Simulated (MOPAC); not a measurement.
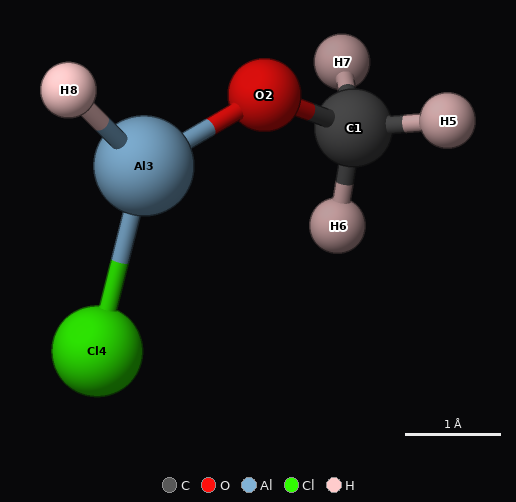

**Figure 1.** The starting structure (ball-and-stick view, seen at a tilt; atoms are numbered from 1 in the order of the input). Sticks mark near contacts. Bond lengths as drawn: Al–Cl 2.06 Å, Al–H 1.60 Å, Al–O 1.67 Å, C–H 1.07 to 1.12 Å and C–O 1.40 Å.

**Geometry relaxation of CH4AlClO (part 1 of 2)**

System: CH4AlClO.
Method: PM3, closed shell (MOPAC 23.2.5).

The atoms were displaced at random from an optimised geometry.

## Input file (mol.mop)
```
PM3 MULLIK CYCLES=300 EF CHARGE=0 BONDS GNORM=0.05 DISP AUX(PRECISION=9) THREADS=1
job CH4AlClO

C      0.129199     1.266973     0.244895
O      0.636545     0.051646    -0.242553
Al     0.086946    -1.516915    -0.414592
Cl    -1.818862    -2.008893     0.208222
H      0.116524     1.996753    -0.532642
H     -0.890628     1.135997     0.637029
H      0.782951     1.613568     1.079417
H      1.034000    -2.609417    -1.098834
```

Launched with:
```bash
mopac mol.mop
```

## The program's output
```
MOPAC v23.2.5
PM3 CALCULATION RESULTS

 *  PM3        - The PM3 Hamiltonian to be used
 *
 *
 *
 *                 CHARGE ON SYSTEM = 0
 *
 *
 *
 *  EF         - USE EF ROUTINE FOR MINIMUM SEARCH
 *  THREADS=1  - MULTI-THREADING NOT USED
 *  CYCLES=    - DO A MAXIMUM OF 300 STEPS
 *  GNORM      - EXIT WHEN GRADIENT NORM DROPS BELOW 0.050
 *  AUX        - OUTPUT AUXILIARY INFORMATION
 *  DISP       - PRINT DISPERSION AND HYDROGEN BOND ENERGIES
 *  BONDS      - FINAL BOND-ORDER MATRIX TO BE PRINTED
 *  MULLIK     - THE MULLIKEN ANALYSIS TO BE PERFORMED
PM3 MULLIK CYCLES=300 EF CHARGE=0 BONDS GNORM=0.05 DISP AUX(PRECISION=9) THREADS=1
 job CH4AlClO

   ATOM   CHEMICAL          X               Y               Z
  NUMBER   SYMBOL      (ANGSTROMS)     (ANGSTROMS)     (ANGSTROMS)

     1       C          0.12919900  *   1.26697300  *   0.24489500  *
     2       O          0.63654500  *   0.05164600  *  -0.24255300  *
     3      Al          0.08694600  *  -1.51691500  *  -0.41459200  *
     4      Cl         -1.81886200  *  -2.00889300  *   0.20822200  *
     5       H          0.11652400  *   1.99675300  *  -0.53264200  *
     6       H         -0.89062800  *   1.13599700  *   0.63702900  *
     7       H          0.78295100  *   1.61356800  *   1.07941700  *
     8       H          1.03400000  *  -2.60941700  *  -1.09883400  *

          CARTESIAN COORDINATES

    NO.       ATOM           X           Y           Z

     1         C          0.1292      1.2670      0.2449
     2         O          0.6365      0.0516     -0.2426
     3        Al          0.0869     -1.5169     -0.4146
     4        Cl         -1.8189     -2.0089      0.2082
     5         H          0.1165      1.9968     -0.5326
     6         H         -0.8906      1.1360      0.6370
     7         H          0.7830      1.6136      1.0794
     8         H          1.0340     -2.6094     -1.0988

           Empirical Formula: C H4 O Al Cl  =     8 atoms

      MOLECULAR POINT GROUP   :   Cs

      RHF CALCULATION, NO. OF DOUBLY OCCUPIED LEVELS = 12

          Geometry optimization using EF

          DIAGONAL MATRIX USED AS START HESSIAN
```

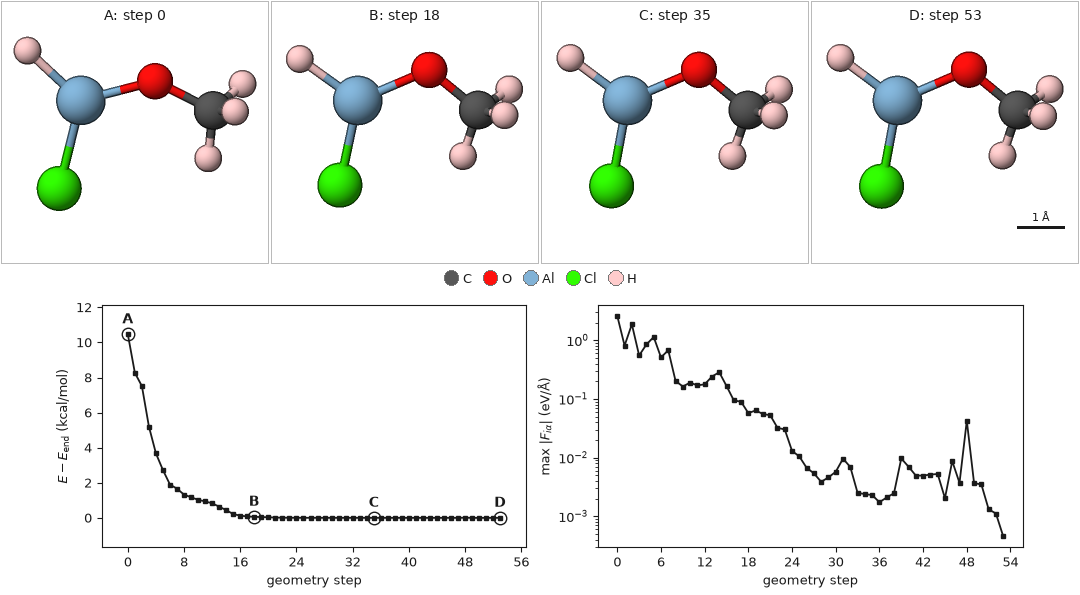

**Figure 2.** Frames of the relaxation (ball-and-stick view, seen at a tilt) above the curves, on which the letters mark them (steps are counted from 0).

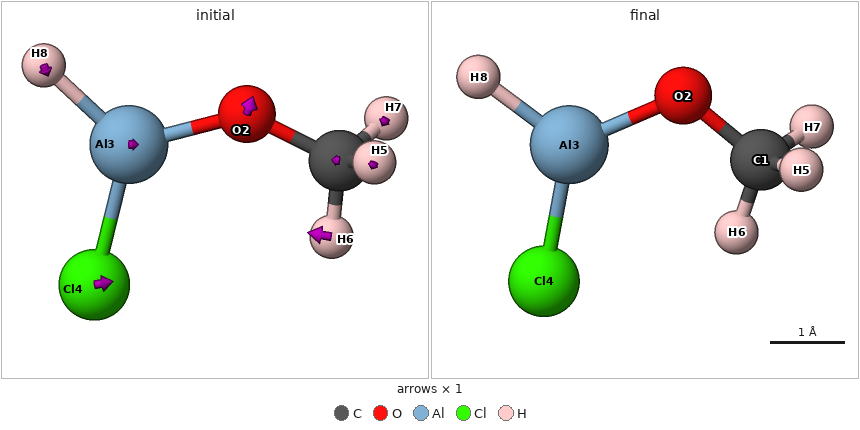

**Figure 3.** Before (left) and after (right) the relaxation, at one scale (ball-and-stick view, seen at a tilt). The pink arrows give the displacements, at true length. The energy falls by 10.5 kcal/mol in 53 geometry steps. Largest force component: 2.6 eV/Å at the start, 0.00046 eV/Å at the end. The atom that moves furthest after the best rigid fit is H6 (0.34 Å). By element the largest moves are H 0.34 Å, O 0.28 Å, Cl 0.27 Å, Al 0.14 Å, C 0.12 Å. Among the contacts that change: Al3–Cl4 2.064 → 1.991 Å, Al3–H8 1.600 → 1.547 Å, O2–Al3 1.671 → 1.713 Å, C1–H5 1.066 → 1.098 Å. Among the angles that change: C1–O2–Al3 136.8° → 114.2°, O2–Al3–Cl4 119.8° → 125.6°, Cl4–Al3–H8 120.9° → 117.3°. (Atoms are counted from 1 in the order of the input.)

```
 CYCLE:     1 TIME:   0.004 TIME LEFT:  2.00D  GRAD.:    94.207 HEAT: -77.95026
 CYCLE:     2 TIME:   0.004 TIME LEFT:  2.00D  GRAD.:    38.544 HEAT: -80.14364
 CYCLE:     3 TIME:   0.004 TIME LEFT:  2.00D  GRAD.:    59.128 HEAT: -80.89559
 CYCLE:     4 TIME:   0.000 TIME LEFT:  2.00D  GRAD.:    27.987 HEAT: -83.20480
 CYCLE:     5 TIME:   0.004 TIME LEFT:  2.00D  GRAD.:    34.843 HEAT: -84.73664
 CYCLE:     6 TIME:   0.000 TIME LEFT:  2.00D  GRAD.:    40.314 HEAT: -85.68788
 CYCLE:     7 TIME:   0.004 TIME LEFT:  2.00D  GRAD.:    27.395 HEAT: -86.51259
 CYCLE:     8 TIME:   0.000 TIME LEFT:  2.00D  GRAD.:    25.718 HEAT: -86.74533
 CYCLE:     9 TIME:   0.004 TIME LEFT:  2.00D  GRAD.:     9.884 HEAT: -87.08524
 CYCLE:    10 TIME:   0.000 TIME LEFT:  2.00D  GRAD.:     8.113 HEAT: -87.23319
 CYCLE:    11 TIME:   0.004 TIME LEFT:  2.00D  GRAD.:     8.899 HEAT: -87.37993
 CYCLE:    12 TIME:   0.000 TIME LEFT:  2.00D  GRAD.:     6.945 HEAT: -87.47121
 CYCLE:    13 TIME:   0.004 TIME LEFT:  2.00D  GRAD.:     7.994 HEAT: -87.57773
 CYCLE:    14 TIME:   0.000 TIME LEFT:  2.00D  GRAD.:    11.536 HEAT: -87.77027
 CYCLE:    15 TIME:   0.004 TIME LEFT:  2.00D  GRAD.:    12.412 HEAT: -87.96735
 CYCLE:    16 TIME:   0.000 TIME LEFT:  2.00D  GRAD.:     7.930 HEAT: -88.19405
 CYCLE:    17 TIME:   0.004 TIME LEFT:  2.00D  GRAD.:     5.647 HEAT: -88.28109
 CYCLE:    18 TIME:   0.000 TIME LEFT:  2.00D  GRAD.:     3.860 HEAT: -88.33030
 CYCLE:    19 TIME:   0.004 TIME LEFT:  2.00D  GRAD.:     2.960 HEAT: -88.34782
 CYCLE:    20 TIME:   0.000 TIME LEFT:  2.00D  GRAD.:     2.712 HEAT: -88.36410
 CYCLE:    21 TIME:   0.004 TIME LEFT:  2.00D  GRAD.:     2.757 HEAT: -88.37451
 CYCLE:    22 TIME:   0.000 TIME LEFT:  2.00D  GRAD.:     2.832 HEAT: -88.39312
 CYCLE:    23 TIME:   0.004 TIME LEFT:  2.00D  GRAD.:     1.764 HEAT: -88.39865
 CYCLE:    24 TIME:   0.004 TIME LEFT:  2.00D  GRAD.:     1.459 HEAT: -88.40302
 CYCLE:    25 TIME:   0.000 TIME LEFT:  2.00D  GRAD.:     0.790 HEAT: -88.40445
 CYCLE:    26 TIME:   0.004 TIME LEFT:  2.00D  GRAD.:     0.546 HEAT: -88.40576
 CYCLE:    27 TIME:   0.000 TIME LEFT:  2.00D  GRAD.:     0.369 HEAT: -88.40612
 CYCLE:    28 TIME:   0.004 TIME LEFT:  2.00D  GRAD.:     0.360 HEAT: -88.40634
 CYCLE:    29 TIME:   0.000 TIME LEFT:  2.00D  GRAD.:     0.231 HEAT: -88.40657
 CYCLE:    30 TIME:   0.004 TIME LEFT:  2.00D  GRAD.:     0.196 HEAT: -88.40673
 CYCLE:    31 TIME:   0.000 TIME LEFT:  2.00D  GRAD.:     0.212 HEAT: -88.40684
 CYCLE:    32 TIME:   0.004 TIME LEFT:  2.00D  GRAD.:     0.436 HEAT: -88.40712
 CYCLE:    33 TIME:   0.000 TIME LEFT:  2.00D  GRAD.:     0.297 HEAT: -88.40732
 CYCLE:    34 TIME:   0.004 TIME LEFT:  2.00D  GRAD.:     0.111 HEAT: -88.40754
 CYCLE:    35 TIME:   0.000 TIME LEFT:  2.00D  GRAD.:     0.091 HEAT: -88.40758
 CYCLE:    36 TIME:   0.004 TIME LEFT:  2.00D  GRAD.:     0.092 HEAT: -88.40758
 CYCLE:    37 TIME:   0.000 TIME LEFT:  2.00D  GRAD.:     0.081 HEAT: -88.40760
 CYCLE:    38 TIME:   0.004 TIME LEFT:  2.00D  GRAD.:     0.097 HEAT: -88.40765
 CYCLE:    39 TIME:   0.000 TIME LEFT:  2.00D  GRAD.:     0.103 HEAT: -88.40770
 CYCLE:    40 TIME:   0.004 TIME LEFT:  2.00D  GRAD.:     0.460 HEAT: -88.40778
 CYCLE:    41 TIME:   0.004 TIME LEFT:  2.00D  GRAD.:     0.355 HEAT: -88.40816
 CYCLE:    42 TIME:   0.000 TIME LEFT:  2.00D  GRAD.:     0.194 HEAT: -88.40842
 CYCLE:    43 TIME:   0.004 TIME LEFT:  2.00D  GRAD.:     0.177 HEAT: -88.40865
 CYCLE:    44 TIME:   0.004 TIME LEFT:  2.00D  GRAD.:     0.207 HEAT: -88.40877
 CYCLE:    45 TIME:   0.004 TIME LEFT:  2.00D  GRAD.:     0.303 HEAT: -88.40838
 CYCLE:    46 TIME:   0.004 TIME LEFT:  2.00D  GRAD.:     0.104 HEAT: -88.40875
 CYCLE:    47 TIME:   0.000 TIME LEFT:  2.00D  GRAD.:     0.385 HEAT: -88.40813
 CYCLE:    48 TIME:   0.004 TIME LEFT:  2.00D  GRAD.:     0.192 HEAT: -88.40877
 CYCLE:    49 TIME:   0.004 TIME LEFT:  2.00D  GRAD.:     2.299 HEAT: -88.39911
 CYCLE:    50 TIME:   0.004 TIME LEFT:  2.00D  GRAD.:     0.191 HEAT: -88.40887
 CYCLE:    51 TIME:   0.004 TIME LEFT:  2.00D  GRAD.:     0.175 HEAT: -88.40878
 CYCLE:    52 TIME:   0.004 TIME LEFT:  2.00D  GRAD.:     0.060 HEAT: -88.40879
 CYCLE:    53 TIME:   0.000 TIME LEFT:  2.00D  GRAD.:     0.057 HEAT: -88.40881
 CYCLE:    54 TIME:   0.004 TIME LEFT:  2.00D  GRAD.:     0.028 HEAT: -88.40880

     GRADIENT =  0.02830 IS LESS THAN CUTOFF =  0.05000

 -------------------------------------------------------------------------------
 PM3 MULLIK CYCLES=300 EF CHARGE=0 BONDS GNORM=0.05 DISP AUX(PRECISION=9) THREADS=1
 job CH4AlClO

     GEOMETRY OPTIMISED USING EIGENVECTOR FOLLOWING (EF).
     SCF FIELD WAS ACHIEVED

                              PM3 CALCULATION

          FINAL HEAT OF FORMATION =        -88.40880 KCAL/MOL =    -369.90243 KJ/MOL

          TOTAL ENERGY            =     -19428.36548 KCAL/MOL = ELECTRONIC ENERGY + CORE-CORE REPULSION
          ENERGY OF ATOMS         =      19339.95667 KCAL/MOL
                              SUM =        -88.40880 KCAL/MOL
          DISPERSION ENERGY       =          0.00000 KCAL/MOL
                              SUM =        -88.40880 KCAL/MOL = FINAL HEAT OF FORMATION

          TOTAL ENERGY            =       -842.49367 EV
          ELECTRONIC ENERGY       =      -2099.87303 EV
          CORE-CORE REPULSION     =       1257.37937 EV
          COSMO AREA              =        119.69 SQUARE ANGSTROMS
          COSMO VOLUME            =        108.75 CUBIC ANGSTROMS

          GRADIENT NORM           =          0.02830          =       0.01001 PER ATOM
          IONIZATION POTENTIAL    =         10.647860 EV
          HOMO LUMO ENERGIES (EV) =        -10.648 -2.124
          NO. OF FILLED LEVELS    =         12
          MOLECULAR WEIGHT        =         94.4765         POINT GROUP:  Cs

          MOLECULAR DIMENSIONS (Angstroms)

            Atom       Atom       Distance
            H     8    H     7     4.62600
           Cl     4    H     5     3.03546
            H     7    H     5     1.53157

          SCF CALCULATIONS        =         58

          WALL-CLOCK TIME         =      0.145 SECONDS
          COMPUTATION TIME        =      0.091 SECONDS

   ATOM   CHEMICAL          X               Y               Z
  NUMBER   SYMBOL      (ANGSTROMS)     (ANGSTROMS)     (ANGSTROMS)

     1       C          0.03865876  *   1.07403478  *   0.24749642  *
     2       O          0.82295594  *   0.08987625  *  -0.31770733  *
     3      Al          0.06943825  *  -1.44667158  *  -0.40212945  *
     4      Cl         -1.76963877  *  -1.87049908  *   0.23182247  *
     5       H         -0.09254092  *   1.88356228  *  -0.48307642  *
     6       H         -0.94830523  *   0.70073474  *   0.55691996  *
     7       H          0.56221471  *   1.48330342  *   1.12201531  *
     8       H          0.88997731  *  -2.60121202  *  -1.02489000  *

                             CARTESIAN COORDINATES

   1    C        0.038658764     1.074034778     0.247496423
   2    O        0.822955935     0.089876248    -0.317707328
   3   Al        0.069438252    -1.446671581    -0.402129450
   4   Cl       -1.769638773    -1.870499077     0.231822468
   5    H       -0.092540920     1.883562277    -0.483076419
   6    H       -0.948305232     0.700734736     0.556919963
   7    H        0.562214713     1.483303418     1.122015311
   8    H        0.889977309    -2.601212023    -1.024890001

           Empirical Formula: C H4 O Al Cl  =     8 atoms

      MOLECULAR POINT GROUP   :   Cs

                  EIGENVALUES
 -55.78790 -37.80385 -26.36443 -16.92026 -16.12848 -15.83995 -13.02764 -11.98143
 -11.79815 -11.57073 -10.82982 -10.64786  -2.12390  -0.21705   0.55418   2.05430
   3.58392   4.21858   4.23544   5.06340

              NET ATOMIC CHARGES AND DIPOLE CONTRIBUTIONS

  ATOM NO.   TYPE          CHARGE      No. of ELECS.   s-Pop       p-Pop
    1          C           0.077379        3.9226     1.12159     2.80103
    2          O          -0.410729        6.4107     1.79992     4.61081
    3         Al           0.752518        2.2475     0.56270     1.68478
    4         Cl          -0.321063        7.3211     1.95849     5.36257
    5          H           0.026040        0.9740     0.97396
    6          H           0.013159        0.9868     0.98684
    7          H           0.026220        0.9738     0.97378
    8          H          -0.163526        1.1635     1.16353
 DIPOLE           X         Y         Z       TOTAL
 POINT-CHG.     0.671     0.387    -0.171     0.793
 HYBRID        -0.044     0.510     0.147     0.533
 SUM            0.627     0.898    -0.024     1.095

          ATOMIC ORBITAL ELECTRON POPULATIONS

     Atom    s        px        py        pz
    1  C   1.12159   0.92728   0.90916   0.96459
    2  O   1.79992   1.56467   1.37826   1.66788
    3 Al   0.56270   0.54023   0.67590   0.46865
    4 Cl   1.95849   1.60706   1.93907   1.81644
    5  H   0.97396
    6  H   0.98684
    7  H   0.97378
    8  H   1.16353

          BONDING CONTRIBUTION OF EACH M.O.

  0.2065  1.1434  1.4296  1.8339  1.5498  1.5158  1.4628  1.2151  1.1211  1.2477
  0.7803  0.7899 -1.3399 -1.5469 -1.8198 -1.6617 -2.0777 -1.9844 -1.9848 -1.8808

            (VALENCIES)   BOND ORDERS

     1  C     (3.948)     2  O 0.996     5  H 0.976     7  H 0.976     6  H 0.972     3 Al 0.012     8  H 0.010

     2  O     (2.181)     3 Al 1.090     1  C 0.996     4 Cl 0.061     6  H 0.017

     3 Al     (3.090)     2  O 1.090     4 Cl 1.020     8  H 0.943     1  C 0.012     7  H 0.011     5  H 0.011

     4 Cl     (1.105)     3 Al 1.020     2  O 0.061     8  H 0.015

     5  H     (0.999)     1  C 0.976     3 Al 0.011

     6  H     (1.000)     1  C 0.972     2  O 0.017

     7  H     (0.999)     1  C 0.976     3 Al 0.011

     8  H     (0.973)     3 Al 0.943     4 Cl 0.015     1  C 0.010

           MULLIKEN POPULATION ANALYSIS

        MULLIKEN POPULATIONS AND CHARGES

      NO.  ATOM   POPULATION      CHARGE
        1    C     4.131875     -0.131875
        2    O     6.439449     -0.439449
        3   Al     1.888832      1.111168
        4   Cl     7.544972     -0.544972
        5    H     0.914976      0.085024
        6    H     0.959954      0.040046
        7    H     0.914752      0.085248
        8    H     1.205190     -0.205190

          Chemical-Potential Equalization

          Energy                    =                  NaN   kcal/mol
          Pot(1)                    =                  NaN   eV
          Dipole correction(1)      =                  NaN   au

 *                    *
 * JOB ENDED NORMALLY *
 *                    *

 TOTAL JOB TIME:             0.15 SECONDS

 == MOPAC DONE ==
```

## Trajectory as extended XYZ (Å, eV, eV/Å), 27 of the 54 frames kept, from step=0 to step=53
```
8
Properties=species:S:1:pos:R:3:forces:R:3 step=0 energy=-3.38024
C     0.1292    1.2670    0.2449    0.1034  -2.5876   0.8515
O     0.6365    0.0516   -0.2426    0.6973   2.4232   0.2376
Al    0.0869   -1.5169   -0.4146   -0.6146  -0.6491   0.0116
Cl   -1.8189   -2.0089    0.2082    0.2675  -0.0412  -0.1064
H     0.1165    1.9968   -0.5326    0.1254   0.5930  -0.8233
H    -0.8906    1.1360    0.6370    0.1045  -0.0659  -0.0606
H     0.7830    1.6136    1.0794   -0.2307  -0.1870  -0.4620
H     1.0340   -2.6094   -1.0988   -0.4528   0.5146   0.3516
8
Properties=species:S:1:pos:R:3:forces:R:3 step=2 energy=-3.50796
C     0.1223    1.2219    0.2736    0.0728  -0.3062  -1.8695
O     0.6603    0.0753   -0.2749    0.4951   0.7782   0.1974
Al    0.0710   -1.5064   -0.3962   -0.3737   0.1292   0.1380
Cl   -1.8136   -2.0092    0.2013    0.2474  -0.0162  -0.0733
H     0.1194    1.9995   -0.5486   -0.0386  -0.5780   0.5991
H    -0.8913    1.1282    0.6338   -0.4307  -0.3847   0.2067
H     0.7752    1.6033    1.0428    0.3854   0.0144   0.5549
H     1.0194   -2.5855   -1.0670   -0.3577   0.3634   0.2468
8
Properties=species:S:1:pos:R:3:forces:R:3 step=4 energy=-3.67453
C     0.1123    1.1774    0.2463    0.4087  -0.2536   0.4037
O     0.7418    0.0947   -0.3272   -0.3082  -0.1613   0.2255
Al    0.0101   -1.4549   -0.3560    0.0888   0.8484   0.1174
Cl   -1.7962   -2.0270    0.1881   -0.0268   0.0260   0.0451
H     0.1187    1.9598   -0.5064   -0.2710   0.3420  -0.3362
H    -0.9078    1.0504    0.6627    0.3935  -0.5089  -0.3859
H     0.7683    1.5533    1.0597   -0.2213  -0.1979  -0.0681
H     0.9660   -2.5026   -0.9825   -0.0637  -0.0947  -0.0014
8
Properties=species:S:1:pos:R:3:forces:R:3 step=6 energy=-3.75154
C     0.1326    1.1590    0.2373   -0.4558   0.0220   0.2016
O     0.7861    0.1043   -0.3246    0.2255  -0.5106  -0.2527
Al   -0.0335   -1.3916   -0.3508    0.2130   0.0151  -0.0214
Cl   -1.7891   -2.0518    0.1932   -0.1784   0.0807   0.0801
H     0.1003    1.9455   -0.5077   -0.1266   0.4608  -0.2834
H    -0.8958    0.9271    0.5725    0.3110  -0.1154  -0.0644
H     0.7534    1.4933    1.0644    0.0080   0.2313   0.4232
H     0.9239   -2.4602   -0.9322    0.0033  -0.1840  -0.0828
```
